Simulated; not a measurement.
## Geometry relaxation, with input and output: CH₁₀BNSi₂ (part 2 of 2)

CH₁₀BNSi₂; UKS PBE-D4/STO-3G. It belongs to a series of runs on one base structure; here: start relaxed.

Geometry of the input (Å):
```
C  -1.9589  -0.1653  -0.7795
Si -0.1619  0.0287  -0.5905
Si 0.6071  -1.8307  0.3300
B  0.3246  1.5596  0.5496
N  1.6951  1.8935  0.8656
H  -2.2373  -0.9725  -1.4440
H  -2.4504  -0.2672  0.2066
H  -2.3677  0.8225  -1.2611
H  0.4699  0.2446  -1.8639
H  0.3316  -2.9800  -0.4956
H  0.0040  -2.0202  1.6820
H  2.1157  -1.7028  0.5203
H  -0.6779  2.2305  0.9755
H  2.0952  1.0739  1.3537
H  2.1890  2.0346  -0.0193
```

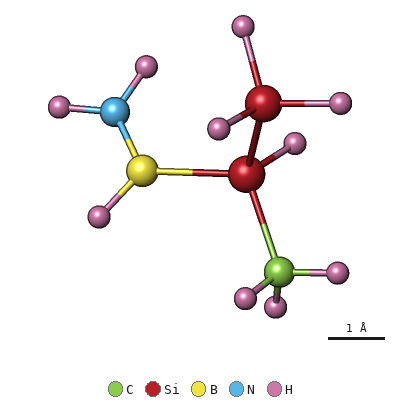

*The geometry at step 17 of the log (ball-and-stick view, seen at a tilt).*

### Trajectory as extended XYZ, continued
```
15
Properties=species:S:1:pos:R:3:forces:R:3 step=5 energy=-18885.45463
C    -2.0576   -0.0997   -0.8572   -0.1063   0.1618  -0.1043
Si   -0.1910    0.0554   -0.6383    0.0234   0.1996   0.1565
Si    0.6401   -1.8342    0.3241    0.0651   0.0578  -0.0132
B     0.3035    1.5326    0.5738    1.1767   0.3084  -0.4423
N     1.6859    2.0512    0.6797    0.2792  -2.5431   0.6881
H    -2.3362   -0.9506   -1.4996   -0.0102  -0.0414  -0.0221
H    -2.5659   -0.2281    0.1139    0.0359  -0.0120  -0.0240
H    -2.4651    0.8184   -1.3210    0.0034  -0.1241   0.0310
H     0.4398    0.1571   -1.9498    0.0058   0.0129  -0.0660
H     0.3888   -3.0209   -0.4824   -0.0204   0.0229  -0.0150
H     0.0826   -2.0913    1.6463   -0.0191   0.0563  -0.0541
H     2.0885   -1.7426    0.4975   -0.1153   0.0348  -0.0303
H    -0.4834    1.9821    1.3179   -0.0025  -0.1311   0.5351
H     2.1009    1.7540    1.6762   -0.6585   1.4654  -1.7728
H     2.3472    1.5659   -0.0514   -0.6571   0.5317   1.1335
15
Properties=species:S:1:pos:R:3:forces:R:3 step=7 energy=-18886.09730
C    -2.0867   -0.1161   -0.8935   -0.0756   0.1098  -0.0370
Si   -0.2256    0.0699   -0.6627    0.1014  -0.0307   0.0889
Si    0.6117   -1.8028    0.3120   -0.0114  -0.0132  -0.0592
B     0.3396    1.4442    0.6059    0.5597   0.3131  -0.1083
N     1.6827    1.8929    0.6443    0.6443  -0.6313   1.9658
H    -2.3374   -0.9961   -1.5095   -0.0062   0.0113  -0.0120
H    -2.5956   -0.2302    0.0788    0.0046   0.0032  -0.0293
H    -2.5115    0.7750   -1.3888   -0.0226  -0.0638   0.0138
H     0.4073    0.2195   -1.9704   -0.0150  -0.0383  -0.0198
H     0.3782   -3.0088   -0.4701    0.0090  -0.0177  -0.0051
H     0.0356   -2.0297    1.6319   -0.0027   0.0211  -0.0602
H     2.0534   -1.6868    0.5067   -0.0609  -0.0038  -0.0374
H    -0.3344    1.8337    1.4914   -0.0301  -0.1425   0.0628
H     2.1156    2.0816    1.6420   -0.6863   0.3203  -2.0196
H     2.4450    1.5029    0.0114   -0.4082   0.1626   0.2565
15
Properties=species:S:1:pos:R:3:forces:R:3 step=9 energy=-18886.37420
C    -2.0539   -0.0953   -0.8855   -0.0442   0.0017   0.0560
Si   -0.1925    0.0330   -0.5971    0.0097  -0.0567  -0.0620
Si    0.5811   -1.8970    0.2874   -0.0266  -0.0122   0.0145
B     0.3581    1.4241    0.6657    0.1134  -0.0167   0.0302
N     1.6696    1.8949    0.6772    0.2462  -0.0262   0.5267
H    -2.3181   -0.9891   -1.4763    0.0290   0.0080   0.0002
H    -2.5819   -0.1667    0.0798   -0.0731   0.0075  -0.0194
H    -2.4522    0.7839   -1.4202    0.0393   0.0125   0.0276
H     0.4568    0.1730   -1.8957    0.0270   0.0624  -0.0533
H     0.2972   -3.0634   -0.5366   -0.0068  -0.0137  -0.0014
H     0.0134   -2.1437    1.6059    0.0280  -0.0331  -0.0206
H     2.0272   -1.8248    0.4479   -0.0050  -0.0379   0.0177
H    -0.3293    1.8031    1.5472   -0.0214   0.0243  -0.0795
H     2.0609    2.4486    1.4929   -0.1123  -0.0605  -0.5309
H     2.4418    1.5685    0.0367   -0.2031   0.1407   0.0942
15
Properties=species:S:1:pos:R:3:forces:R:3 step=11 energy=-18886.37559
C    -2.0319   -0.0681   -0.8408   -0.2605  -0.2515  -0.0797
Si   -0.1762   -0.0062   -0.5505    0.1062   0.0028  -0.3459
Si    0.6100   -1.9944    0.2371   -0.0211   0.3339   0.1857
B     0.3193    1.4751    0.6321    0.0603  -0.2525   0.2495
N     1.6464    1.8645    0.7292    0.2497   0.0515   0.0479
H    -2.3178   -0.9231   -1.4801    0.0005   0.0285   0.0661
H    -2.5665   -0.1732    0.1157   -0.1317  -0.0035   0.0291
H    -2.4090    0.8426   -1.3368    0.1035   0.0368   0.0676
H     0.4195    0.2341   -1.8626    0.1072  -0.1180  -0.0274
H     0.3285   -3.1845   -0.5539   -0.0792   0.1012  -0.0881
H     0.0966   -2.2238    1.5747   -0.1575  -0.1062   0.0707
H     2.0486   -1.9326    0.4210    0.1536   0.0201  -0.1313
H    -0.4360    2.0114    1.3588   -0.0508   0.0410  -0.0130
H     2.0106    2.5648    1.4200   -0.0387   0.1396  -0.0488
H     2.4362    1.4626    0.1655   -0.0414  -0.0238   0.0175
15
Properties=species:S:1:pos:R:3:forces:R:3 step=13 energy=-18886.42565
C    -2.0204   -0.0881   -0.8322    0.0164  -0.0181  -0.0009
Si   -0.1528   -0.0154   -0.5424   -0.0297   0.0765  -0.0122
Si    0.5809   -1.9941    0.2643    0.0055  -0.0194   0.0259
B     0.3546    1.4496    0.6662   -0.0326  -0.0202  -0.0276
N     1.6635    1.9120    0.7253    0.0069   0.0287  -0.0119
H    -2.3001   -0.9254   -1.4939    0.0025  -0.0031  -0.0028
H    -2.5664   -0.2164    0.1172   -0.0072  -0.0009   0.0051
H    -2.3861    0.8412   -1.3003    0.0056   0.0069   0.0031
H     0.4801    0.1677   -1.8475    0.0085  -0.0161  -0.0004
H     0.2592   -3.1102   -0.6138   -0.0069  -0.0016  -0.0092
H     0.0101   -2.2951    1.5691   -0.0017  -0.0046  -0.0024
H     2.0280   -1.9837    0.4278    0.0020  -0.0040  -0.0009
H    -0.4148    1.9677    1.3949    0.0231  -0.0274   0.0211
H     1.9898    2.6751    1.3674    0.0017   0.0214  -0.0058
H     2.4526    1.5642    0.1273    0.0060  -0.0181   0.0190
15
Properties=species:S:1:pos:R:3:forces:R:3 step=15 energy=-18886.42572 accepted=F
C    -1.9833   -0.0779   -0.8492   -0.0198   0.0058   0.0251
Si   -0.1217   -0.0255   -0.5205    0.0565  -0.0864   0.0136
Si    0.5314   -2.0369    0.2894   -0.0103   0.0146  -0.0360
B     0.3888    1.4077    0.7191    0.1993   0.2311   0.1475
N     1.6445    2.0218    0.6529   -0.1263  -0.2551  -0.1716
H    -2.2498   -0.9016   -1.5340   -0.0019   0.0250   0.0104
H    -2.5458   -0.2272    0.0885    0.0017   0.0043  -0.0315
H    -2.3399    0.8628   -1.3022    0.0100  -0.0130  -0.0012
H     0.5474    0.1370   -1.8100   -0.0042   0.0167   0.0034
H     0.1832   -3.1220   -0.6190    0.0116   0.0086   0.0153
H    -0.0832   -2.3420    1.5734    0.0018   0.0124  -0.0010
H     1.9745   -2.0884    0.4833   -0.0157  -0.0006   0.0002
H    -0.3358    1.7739    1.5896    0.2388  -0.0541  -0.2282
H     1.9627    2.7692    1.3166    0.0141   0.0316   0.0248
H     2.4050    1.7984   -0.0486   -0.3556   0.0591   0.2293
15
Properties=species:S:1:pos:R:3:forces:R:3 step=17 energy=-18886.43005
C    -2.0022   -0.0822   -0.8416   -0.0013  -0.0011   0.0045
Si   -0.1377   -0.0201   -0.5317    0.0096  -0.0036   0.0034
Si    0.5566   -2.0148    0.2769   -0.0019  -0.0021   0.0022
B     0.3709    1.4280    0.6936    0.0151  -0.0045   0.0147
N     1.6532    1.9656    0.6892   -0.0162  -0.0073  -0.0168
H    -2.2758   -0.9129   -1.5143    0.0004   0.0045   0.0000
H    -2.5582   -0.2189    0.1011   -0.0005   0.0008  -0.0061
H    -2.3617    0.8525   -1.3041    0.0054   0.0005   0.0007
H     0.5142    0.1520   -1.8287    0.0024   0.0034   0.0002
H     0.2223   -3.1172   -0.6142   -0.0027   0.0007  -0.0023
H    -0.0341   -2.3165    1.5725   -0.0032   0.0008   0.0016
H     2.0020   -2.0340    0.4545    0.0017  -0.0019   0.0006
H    -0.3726    1.8662    1.4976    0.0091  -0.0017  -0.0066
H     1.9760    2.7227    1.3402    0.0004   0.0060   0.0048
H     2.4252    1.6788    0.0383   -0.0183   0.0054  -0.0010
15
Properties=species:S:1:pos:R:3:forces:R:3 step=19 energy=-18886.43194 accepted=F
C    -1.9715   -0.0654   -0.8555    0.0129   0.0006  -0.0146
Si   -0.1114   -0.0406   -0.5067   -0.0082   0.0028   0.0242
Si    0.5295   -2.0538    0.3013   -0.0069  -0.0158  -0.0396
B     0.3934    1.3853    0.7445    0.1652   0.1520   0.0176
N     1.6230    2.0372    0.6348   -0.0793  -0.1710  -0.1505
H    -2.2447   -0.8780   -1.5501    0.0065  -0.0045   0.0027
H    -2.5520   -0.2092    0.0711    0.0073   0.0045   0.0022
H    -2.3033    0.8836   -1.3102    0.0043  -0.0018   0.0102
H     0.5684    0.1358   -1.7895   -0.0033  -0.0021   0.0189
H     0.1718   -3.1321   -0.6111    0.0140  -0.0084   0.0241
H    -0.0864   -2.3547    1.5859    0.0037   0.0085  -0.0102
H     1.9731   -2.1155    0.4931   -0.0324   0.0035  -0.0030
H    -0.3036    1.7190    1.6426    0.1321  -0.0373  -0.1100
H     1.9476    2.7870    1.2943    0.0313   0.0039  -0.0292
H     2.3442    1.8505   -0.1152   -0.2472   0.0651   0.2572
15
Properties=species:S:1:pos:R:3:forces:R:3 step=21 energy=-18886.43321
C    -1.9832   -0.0730   -0.8478   -0.0045   0.0054  -0.0084
Si   -0.1218   -0.0318   -0.5157   -0.0096  -0.0102  -0.0113
Si    0.5393   -2.0398    0.2862    0.0117   0.0059   0.0149
B     0.3825    1.4063    0.7218    0.0053  -0.0105  -0.0036
N     1.6344    2.0062    0.6592    0.0167   0.0017  -0.0132
H    -2.2571   -0.8935   -1.5326    0.0030   0.0010   0.0000
H    -2.5527   -0.2134    0.0861    0.0010   0.0009   0.0012
H    -2.3267    0.8701   -1.3054   -0.0010   0.0011   0.0008
H     0.5459    0.1438   -1.8043    0.0011   0.0040   0.0035
H     0.1953   -3.1337   -0.6118   -0.0040   0.0051  -0.0020
H    -0.0643   -2.3368    1.5770   -0.0002  -0.0045  -0.0009
H     1.9834   -2.0783    0.4721   -0.0039  -0.0087   0.0025
H    -0.3346    1.7901    1.5750   -0.0056  -0.0081   0.0101
H     1.9592    2.7603    1.3131    0.0048   0.0051  -0.0082
H     2.3785    1.7725   -0.0436   -0.0149   0.0117   0.0145
15
Properties=species:S:1:pos:R:3:forces:R:3 step=23 energy=-18886.43620
C    -1.9580   -0.0599   -0.8570   -0.0055   0.0006  -0.0069
Si   -0.1005   -0.0487   -0.4986   -0.0081   0.0176   0.0037
Si    0.5177   -2.0705    0.3027    0.0042  -0.0008  -0.0164
B     0.4021    1.3758    0.7545    0.0646   0.0650   0.0106
N     1.6070    2.0601    0.6214   -0.0177  -0.0650  -0.0672
H    -2.2328   -0.8682   -1.5559    0.0019   0.0040   0.0024
H    -2.5422   -0.2043    0.0672    0.0014   0.0010  -0.0017
H    -2.2823    0.8936   -1.3074    0.0021  -0.0056   0.0017
H     0.5872    0.1323   -1.7759    0.0006  -0.0100   0.0026
H     0.1568   -3.1478   -0.6088    0.0033  -0.0034   0.0071
H    -0.1035   -2.3662    1.5855   -0.0021   0.0036  -0.0008
H     1.9592   -2.1414    0.4990   -0.0053  -0.0055   0.0027
H    -0.2755    1.6832    1.6716    0.0519  -0.0258  -0.0292
H     1.9365    2.8079    1.2802   -0.0047   0.0170  -0.0097
H     2.3064    1.9033   -0.1490   -0.0867   0.0074   0.1012
15
Properties=species:S:1:pos:R:3:forces:R:3 step=25 energy=-18886.43811
C    -1.9390   -0.0498   -0.8613   -0.0146   0.0061  -0.0053
Si   -0.0846   -0.0599   -0.4866    0.0008   0.0016   0.0061
Si    0.5026   -2.0927    0.3094    0.0068  -0.0150  -0.0119
B     0.4187    1.3556    0.7760    0.0574   0.0732   0.0148
N     1.5839    2.0958    0.5982   -0.0438  -0.0392  -0.0118
H    -2.2160   -0.8503   -1.5685    0.0054   0.0056   0.0045
H    -2.5328   -0.1950    0.0568    0.0007   0.0013  -0.0025
H    -2.2495    0.9103   -1.3075    0.0010  -0.0094   0.0024
H     0.6141    0.1219   -1.7578    0.0013  -0.0070   0.0034
H     0.1327   -3.1627   -0.6073    0.0009   0.0019   0.0036
H    -0.1300   -2.3854    1.5871   -0.0043   0.0067   0.0002
H     1.9414   -2.1860    0.5143   -0.0017  -0.0001   0.0019
H    -0.2253    1.6146    1.7316    0.0443  -0.0173  -0.0452
H     1.9099    2.8518    1.2496   -0.0094  -0.0028   0.0069
H     2.2519    1.9810   -0.2045   -0.0448  -0.0054   0.0331
15
Properties=species:S:1:pos:R:3:forces:R:3 step=27 energy=-18886.43914
C    -1.9247   -0.0435   -0.8631   -0.0032   0.0073  -0.0050
Si   -0.0711   -0.0675   -0.4822   -0.0035  -0.0024   0.0090
Si    0.4908   -2.1080    0.3133    0.0054   0.0103  -0.0012
B     0.4346    1.3426    0.7859   -0.0084  -0.0170   0.0121
N     1.5651    2.1239    0.5823   -0.0031   0.0237   0.0378
H    -2.2034   -0.8416   -1.5721   -0.0003  -0.0015  -0.0005
H    -2.5232   -0.1858    0.0523    0.0026   0.0001   0.0001
H    -2.2275    0.9185   -1.3100   -0.0002  -0.0002  -0.0004
H     0.6331    0.1118   -1.7506   -0.0008  -0.0034  -0.0005
H     0.1152   -3.1729   -0.6067    0.0016  -0.0004   0.0018
H    -0.1561   -2.3917    1.5862    0.0016  -0.0008  -0.0040
H     1.9270   -2.2164    0.5296   -0.0045  -0.0048   0.0013
H    -0.1786    1.5583    1.7700    0.0041   0.0012  -0.0101
H     1.8909    2.8758    1.2387   -0.0088  -0.0065  -0.0027
H     2.2059    2.0457   -0.2441    0.0175  -0.0056  -0.0376
15
Properties=species:S:1:pos:R:3:forces:R:3 step=29 energy=-18886.43943
C    -1.9131   -0.0364   -0.8649    0.0019   0.0035   0.0011
Si   -0.0608   -0.0751   -0.4766   -0.0048  -0.0056   0.0080
Si    0.4821   -2.1213    0.3173    0.0068   0.0050   0.0008
B     0.4473    1.3298    0.7964    0.0029   0.0012   0.0019
N     1.5500    2.1447    0.5698   -0.0082   0.0067   0.0146
H    -2.1945   -0.8317   -1.5758   -0.0012  -0.0025  -0.0015
H    -2.5161   -0.1754    0.0480    0.0009   0.0002   0.0000
H    -2.2072    0.9281   -1.3121    0.0010   0.0016  -0.0003
H     0.6478    0.1030   -1.7427    0.0014  -0.0017   0.0001
H     0.1036   -3.1819   -0.6063    0.0004   0.0005  -0.0010
H    -0.1739   -2.4032    1.5860    0.0011   0.0018  -0.0046
H     1.9161   -2.2421    0.5415   -0.0051  -0.0015   0.0001
H    -0.1436    1.5165    1.8002    0.0131   0.0031  -0.0150
H     1.8727    2.8984    1.2259   -0.0024  -0.0055  -0.0019
H     2.1677    2.0958   -0.2773   -0.0077  -0.0068  -0.0023
```

### Key numbers

| quantity | value |
| --- | --- |
| outcome | converged |
| total energy | −18886.4395 eV |
| mean-field energy | −18886.1106 eV |
| largest force (length of the vector) at the end | 0.020 eV/Å |
| hardware | 1 thread of Intel Xeon (Granite Rapids), 10 GiB of memory available, shared host |
| wall time | 79 s |
| peak memory | 0.2 GiB |
